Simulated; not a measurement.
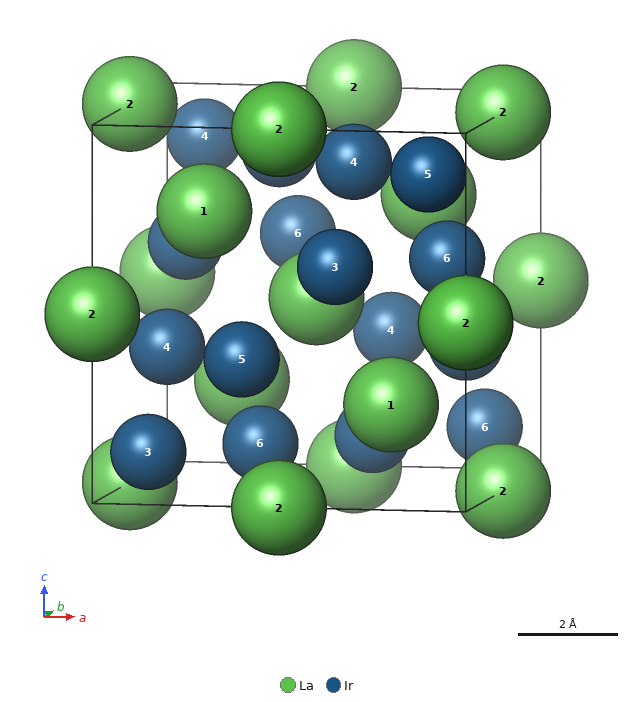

The input geometry (spheres-only view of the cell 4 times as large as that of the calculation, set on its symmetry axes, seen slightly off an axis; atoms are numbered from 1 in the order of the input). An atom can appear more than once, as a periodic image.

## LaIr$_{2}$: single-point calculation

The run: single-point calculation of LaIr$_{2}$ (Fd-3m, 6 atoms in the cell). Method and program: DFT PBEsol, scalar-relativistic, plane waves, PAW, no spin polarisation.

The structure was built on a prototype by a generator; it need not be a known phase. Figures and captions count atoms from 1; the log counts them from 0 in places.

**Input**
```yaml
crystal:
  lattice:
    - [0.0, 3.85576486, 3.85576486]
    - [3.85576486, 0.0, 3.85576486]
    - [3.85576486, 3.85576486, 0.0]
  atoms:
    - { symbol: La, position: [0.75, 0.75, 0.75] }
    - { symbol: La, position: [0.5, 0.5, 0.5] }
    - { symbol: Ir, position: [0.125, 0.125, 0.125] }
    - { symbol: Ir, position: [0.625, 0.125, 0.125] }
    - { symbol: Ir, position: [0.125, 0.625, 0.125] }
    - { symbol: Ir, position: [0.125, 0.125, 0.625] }
basis:
  ecutwfc: 420
kpoints:
  mp_grid: { grid: [4, 4, 4] }
hamiltonian:
  xc: pbesol
scf:
  occupations: { method: gaussian, width: 0.1 }
output:
  forces: true
  stress: true
  eigenvalues: true
```

Run as:
```bash
dft run input.yaml --threads 8 --pin off --max-ram 14336MiB --backend cpu --events-out ev --progress --plain --runs-dir out
```

**Output**
```
Engine: dft, x86_64-unknown-linux-gnu
Pseudopotentials: kind: paw
Pseudopotential: La, paw, valence charge 11, recommended cutoff 420 eV (normal), La.paw
Pseudopotential: Ir, paw, valence charge 17, recommended cutoff 420 eV (normal), Ir.paw
Functional definition: PBEsol
  exchange = pbesol_x
  correlation = pbesol_c
Crystal: 6 atoms, lattice volume = 114.647 Å³
Basis set: ecut = 420 eV, 2229 PW (Γ), exchange–correlation on 80×80×80 points (8 copies of the dense FFT grid, shifted against one another)
Bands: 54, of which v1, the nominal top of the filled ones, is band 45 counted from 1 (44 counted from 0)
Symmetry: 48 space group operations
Space group: Fd-3m (ITA 227), of the structure as read, at distance tolerance 4.9e-5 Å
k-points: 8 of 64
Non-local potential: La, projectors of the file, l = 0: 3, l = 1: 2, l = 2: 2, l = 3: 3
Non-local potential: Ir, projectors of the file, l = 0: 3, l = 1: 2, l = 2: 2, l = 3: 1
PAW form: soft (Blöchl's): semilocal exchange-correlation on the pseudo side does not see the compensation charge
PAW frozen core: La, regenerated for the run's functional, and the local potential with it (the file was generated under x = pbe(κ = 0.804, μ = 0.2195149727645171), c = pbe(β = 0.06672455060314922))
PAW frozen core: Ir, regenerated for the run's functional, and the local potential with it (the file was generated under x = pbe(κ = 0.804, μ = 0.2195149727645171), c = pbe(β = 0.06672455060314922))
PAW one-centre angular grid: La, 590 points (default); XC on 64 Gauss nodes
PAW one-centre angular grid: Ir, 590 points (default); XC on 64 Gauss nodes
Initial density: superposition of atomic densities (neutral atoms: chi_scale 0, normalization atom), corrected by the library's trained network
Initial wavefunctions: pseudopotential atomic-orbital guess
Functional: x = pbesol(κ = 0.804, μ = 0.12345679012345678), c = pbesol(β = 0.046)
SCF iter   1: F=—  HF=-59522.738656 eV  |F-HF|=—  |Δ(HF+E_count)|=         —  Δρ=4.47e-3  dr2=1.65e-2  ethr=1.77e-3  ⟨swp⟩=6.1  Hψ=1767  notcnv=0
preconditioner: auto → Kerker (q_TF=auto, 2.620 Å⁻¹)  [metal: Δε(μ)=0.062 eV  Ē_g=7.527 eV  σ=0.100 eV  W_gap=0.34  n_scr=26 (ndim 8)  ℏωp=25.5 eV  f_vac=0.000  D(μ)=5.55/eV (n_scr^D=58)]
SCF iter   2: F=—  HF=-59522.735063 eV  |F-HF|=—  |Δ(HF+E_count)|=   3.59e-3  Δρ=2.32e-3  dr2=4.13e-3  ethr=1.83e-5  ⟨swp⟩=3.1  Hψ=827  notcnv=0
SCF iter   3: F=—  HF=-59522.734185 eV  |F-HF|=—  |Δ(HF+E_count)|=   8.78e-4  Δρ=3.56e-4  dr2=2.27e-4  ethr=4.59e-6  ⟨swp⟩=2.0  Hψ=596  notcnv=0
SCF iter   4: F=—  HF=-59522.734164 eV  |F-HF|=—  |Δ(HF+E_count)|=   2.05e-5  Δρ=1.92e-4  dr2=5.16e-5  ethr=2.52e-7  ⟨swp⟩=2.0  Hψ=740  notcnv=0
SCF iter   5: F=—  HF=-59522.734155 eV  |F-HF|=—  |Δ(HF+E_count)|=   8.86e-6  Δρ=4.40e-5  dr2=2.45e-6  ethr=5.74e-8  ⟨swp⟩=2.0  Hψ=571  notcnv=0
SCF iter   6: F=-59522.734155 eV  HF=-59522.734155 eV  |F-HF|=6.09e-8  |Δ(HF+E_count)|=   5.60e-7  Δρ=8.34e-6  dr2=8.94e-8  ethr=1.11e-10  ⟨swp⟩=11.0  Hψ=2494  notcnv=0
SCF 1 converged in 6 iterations: F = -59522.734155 eV  dr2 = 8.94e-8
  greatest PAW one-centre occupation: 1.000 electrons in one spin orbital (limit 2), on the Ir atom at site 5 (counted from 0), in its partial waves of l = 0
```

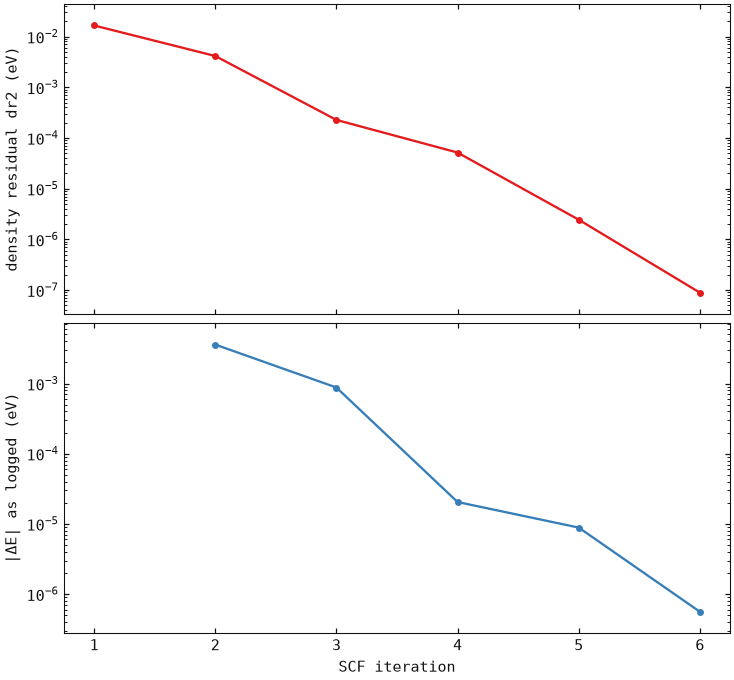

Convergence of the self-consistent field: density residual dr2 and size of the energy change against the SCF iteration. The residual falls at every step.

```
SCF converged after 6 iterations
Free energy (F): -59522.734155 eV
Harris-Foulkes:  -59522.734155 eV  (|F-HF|=6.09e-8)
Internal energy: -59522.706595 eV  (E = F + TS)
E sigma→0 (E₀):  -59522.720375 eV
Entropy (-TS):   -0.027560 eV (-4.593 meV/atom)
Fermi energy:    19.280565 eV
--- Per-component energies (eV) ---
  E_band       = -598.059379
  E_kinetic    = 2880.009151
  E_local      = -6920.769765  (includes V_loc(G=0)·N_el)
  E_nonlocal   = 503.643242
  E_hartree    = 2752.512579
  E_xc         = -1343.649704
  E_vxc        = -1494.580524  (∫ρ·V_xc dr)
  E_paw        = -47014.815818  (= ΣΔE_a)
  E_vpaw       = -1071.412651  (= ΣTr[D̂ρ^β])
  E_aug_tail   = 0.000225  (compensation charges beyond the density's cutoff)
  E_ewald      = -10381.036662
  E_core_change = 1.400158  (= ΣΔE_core)
  E_smearing   = -0.027560  (= −TS)
  E_closure    = 0.000000  (closes the sum)
  Σ components = -59522.734155   (vs F -59522.734155, Δ=0.00e0)
--- Forces (eV/Å), atoms counted from 1 ---
  atom   1  La     0.00000000    -0.00000000     0.00000000
  atom   2  La    -0.00000000     0.00000000     0.00000000
  atom   3  Ir     0.00000000    -0.00000000     0.00000000
  atom   4  Ir     0.00000000    -0.00000000     0.00000000
  atom   5  Ir     0.00000000    -0.00000000     0.00000000
  atom   6  Ir     0.00000000    -0.00000000    -0.00000000
  max |Σ_I F_I| component: 4.05e-18 eV/Å
--- Stress (GPa, compression-positive) ---
       -5.045308      -0.000000       0.000000
        0.000000      -5.045308      -0.000000
       -0.000000       0.000000      -5.045308
  P = ⅓ Tr σ = -5.0453 GPa (-50.453 kbar)
--- Band table (eV; the first three rows and the last of 8) ---
  k-point 0: bands = ["-72.4331", "-72.3913", "-72.3913", "-72.3913", "-29.8462", "-29.4356", "-29.4356", "-29.4356", "-29.2590", "-29.2590", "-29.0921", "-29.0921", "-29.0921", "-29.0393", "-29.0393", "-29.0393", "-12.8014", "-12.3203", "2.9648", "2.9648", "2.9648", "3.9515", "3.9515", "3.9515", "11.0798", "13.8067", "13.8067", "13.8067", "14.0261", "15.2749", "15.2749", "16.2924", "16.2924", "16.2924", "18.3007", "18.3007", "18.3007", "18.3018", "18.3018", "18.6455", "18.6455", "18.6455", "18.7107", "18.7107", "20.0310", "20.0310", "20.0310", "20.1573", "21.3747", "21.3747", "21.3747", "21.7622", "21.7622", "21.7622"]
  k-point 1: bands = ["-72.4287", "-72.3957", "-72.3913", "-72.3913", "-29.7915", "-29.4349", "-29.4143", "-29.4143", "-29.2436", "-29.2436", "-29.1524", "-29.1088", "-29.1088", "-29.0606", "-29.0606", "-29.0393", "-12.7489", "-12.3732", "2.9314", "2.9314", "2.9638", "3.9046", "4.0052", "4.0052", "11.7154", "14.0716", "14.1067", "14.1067", "14.6663", "15.4973", "15.4973", "15.7590", "16.0457", "16.0457", "17.6032", "17.7333", "17.7333", "17.9683", "17.9683", "18.1400", "18.5246", "18.6033", "18.6033", "19.0449", "19.0449", "19.7345", "20.0147", "20.0147", "21.2480", "21.2480", "21.3735", "21.7861", "21.8702", "21.8702"]
  k-point 2: bands = ["-72.4227", "-72.4018", "-72.3913", "-72.3913", "-29.7243", "-29.4331", "-29.3926", "-29.3926", "-29.2263", "-29.1951", "-29.1951", "-29.1702", "-29.1702", "-29.0708", "-29.0708", "-29.0393", "-12.6765", "-12.4459", "2.8605", "2.9024", "2.9024", "4.0016", "4.0537", "4.0537", "12.4718", "14.4171", "14.4171", "14.7658", "15.0353", "15.6217", "15.9674", "15.9674", "16.2593", "16.4453", "16.4453", "16.4612", "16.4612", "16.5159", "17.4419", "17.4419", "18.4146", "18.5050", "18.5050", "19.0797", "19.0797", "20.0278", "20.0278", "20.3225", "21.3729", "21.6543", "21.6543", "21.7940", "21.8209", "22.0759"]
  k-point 7: bands = ["-72.4122", "-72.4122", "-72.3913", "-72.3913", "-29.5892", "-29.5892", "-29.3394", "-29.3394", "-29.2308", "-29.2308", "-29.1853", "-29.1853", "-29.1105", "-29.1105", "-29.0873", "-29.0873", "-12.5611", "-12.5611", "2.7227", "2.7227", "3.4645", "3.4645", "4.2140", "4.2140", "13.6062", "13.6062", "15.1253", "15.1253", "15.4597", "15.4597", "15.5442", "15.5442", "16.3556", "16.3556", "16.3801", "16.3801", "16.8871", "16.8871", "17.0046", "17.0046", "18.1206", "18.1206", "18.2504", "18.2504", "19.2586", "19.2586", "20.5471", "20.5471", "21.5178", "21.5178", "21.5367", "21.5367", "22.0185", "22.0185"]
```

**Results in brief**

```json
{"quantity": "outcome", "value": "converged"}
{"quantity": "space group (tolerance 0.01 Å)", "value": "Fd-3m (227)"}
{"quantity": "electrons treated", "value": "90"}
{"quantity": "free energy", "value": "−59522.7342 eV"}
{"quantity": "Fermi energy", "value": "19.281 eV"}
{"quantity": "gap on the k-point mesh", "value": "none (metallic)"}
{"quantity": "pressure", "value": "−5.05 GPa"}
{"quantity": "largest force (length of the vector)", "value": "under 0.001 eV/Å"}
{"quantity": "hardware", "value": "8 threads of Intel Xeon @ 2.50GHz (Skylake/Cascade Lake), 32 GiB of memory available, shared host"}
{"quantity": "wall time", "value": "1.1 s (CPU time 5.1 s)"}
{"quantity": "peak memory", "value": "0.6 GiB"}
```

**Notes**

Spin–orbit coupling is left out, which matters for Ir. The cell is under a tension of 5.0 GPa at this level, so it is not at its equilibrium volume.
